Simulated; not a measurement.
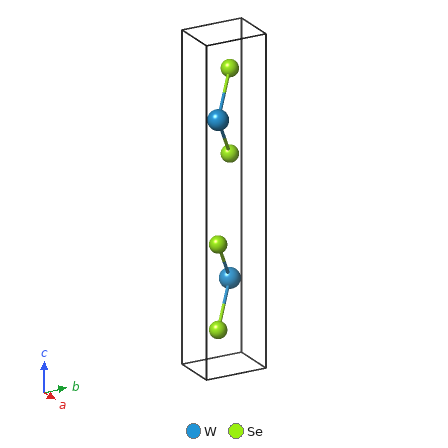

System: WSe₂, space group P6_3/mmc (No. 194) (cell built by us, not taken from a database). The picture shows the cell.

Structure:
```
CELL_PARAMETERS angstrom
3.29967 0.00000 0.00000
-1.64983 2.85760 0.00000
0.00000 0.00000 13.01721
ATOMIC_POSITIONS crystal
W 0.33333 0.66667 0.25000
W 0.66667 0.33333 0.75000
Se 0.66667 0.33333 0.37785
Se 0.66667 0.33333 0.12215
Se 0.33333 0.66667 0.87785
Se 0.33333 0.66667 0.62215
```

Method: Born effective charges by linear response at the zone centre, in units of the proton charge, Cartesian axes of the given cell; DFT, r2SCAN, plane waves, PAW. Level: r2SCAN, no spin polarisation.

periodic directions 3; potentials PAW; wave cutoff 500 eV; k mesh 9×9×2.

Predict the mean Born effective charge of each atom. The cases: W 1; W 2; Se 1; Se 2; Se 3; Se 4.

W 1 and W 2 share the largest size, 0.93 e, and the charges add up to 0.00 e. W 1 and W 2 are equally anisotropic; for W 1: its diagonal components run from −1.08 to −0.64 e.

```
atom  mean Born effective charge (e)  Born charge xx (e)  Born charge zz (e)
 W 1                           -0.93              -1.077              -0.638
 W 2                           -0.93              -1.077              -0.638
Se 1                            0.47               0.539               0.319
Se 2                            0.47               0.539               0.319
Se 3                            0.47               0.539               0.319
Se 4                            0.47               0.539               0.319
```

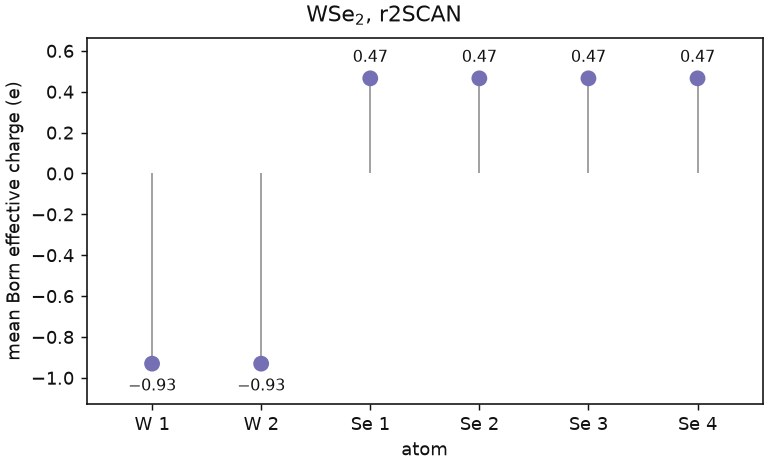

Limits of the calculation: empty bands loosely converged; reference bands not vouched for.

Run time: the run behind this (6 atoms in its input) took 56 s of wall time on one NVIDIA H100 GPU, with 2 threads of AMD EPYC 7R13 (Zen 3). The host was shared with other jobs. The program was a development build.
